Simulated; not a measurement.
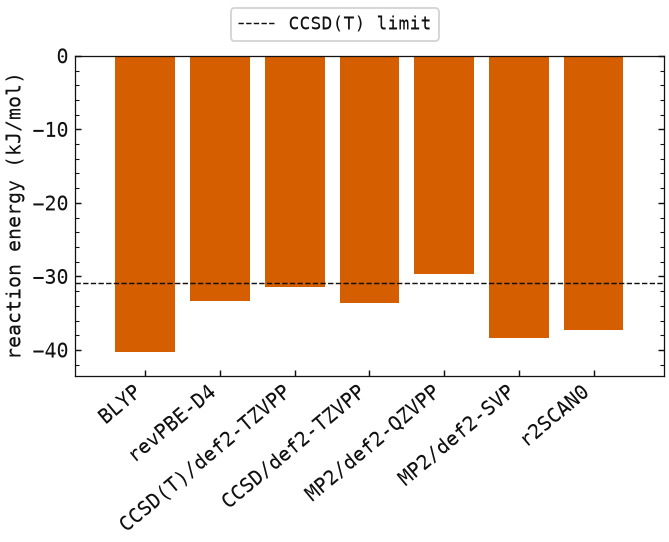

Electronic reaction energy of GaBH₄O ([BH2][GaH][OH]) + HF (F) → GaBH₃F ([BH2][GaH][F]) + H₂O (O) (SMILES in brackets) at several levels (functionals in def2-TZVPP unless a basis is named), isolated molecules at PBE0-D4 triple-zeta geometries, minima by their frequencies, no zero-point or thermal terms. The line is frozen-core CCSD(T) at the basis limit (MP2 extrapolated from triple and quadruple zeta, plus CCSD(T) less MP2 in a smaller set). No dispersion term is added to BLYP and r2SCAN0. The distance of CCSD(T)/def2-TZVPP, CCSD/def2-TZVPP, MP2/def2-QZVPP and MP2/def2-SVP to the limit includes basis error.

What do zero-point energy and temperature add?

Zero-point change 1.0 kJ/mol; at 298.15 K and 1 bar the CCSD(T) limit plus thermal terms gives an enthalpy of reaction of −29.7 and a free energy of −32.7 kJ/mol (harmonic PBE0-D4 modes, ideal gas).

Give the values.

```tsv
level	kJ/mol	less CCSD(T) limit
BLYP	−40.3	−9.4
revPBE-D4	−33.3	−2.4
CCSD(T)/def2-TZVPP	−31.4	−0.5
CCSD/def2-TZVPP	−33.7	−2.8
MP2/def2-QZVPP	−29.7	1.2
MP2/def2-SVP	−38.3	−7.4
r2SCAN0	−37.3	−6.4
CCSD(T) limit	−30.9	0.0
```

Caveats: no scalar relativity up to krypton; outer-core shells are correlated without core-valence functions, which makes the correlated values less sure.
